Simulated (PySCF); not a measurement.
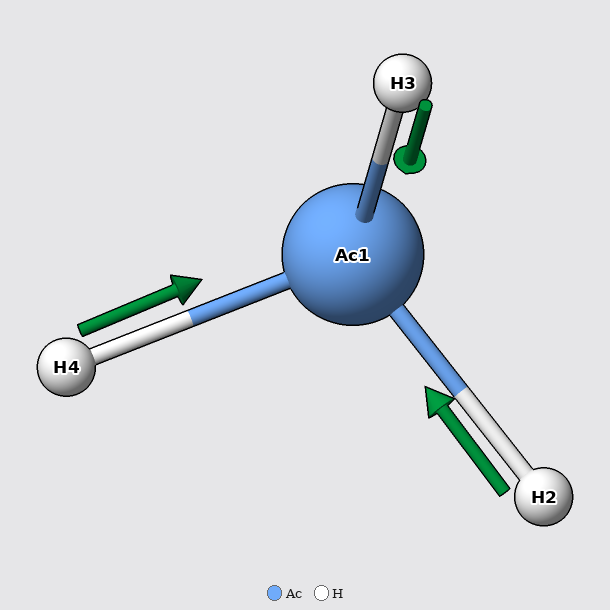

The arrows show one normal mode. Charge 0, singlet. Harmonic vibrations computed with RKS-based PBE0, Ac Stuttgart RSC 1997 with ECP60, H def2-TZVP; scalar-relativistic core potentials; density fitting (PySCF 2.14.0) at a stationary point of the same level.

Describe the motion.

Answer. Mostly in-phase stretching of 3 Ac–H bonds.

At what wavenumber does it lie?

Answer. 1395 cm⁻¹, symmetry a1 in C3v, infrared intensity 210 km/mol; it is mode 6 of 6 counted from the lowest.

The search tried a few shapes and spins; others may lie lower.

Timing: the PySCF run behind this (4 atoms in its input) took 22 s of wall time on 4 threads (processor not recorded).
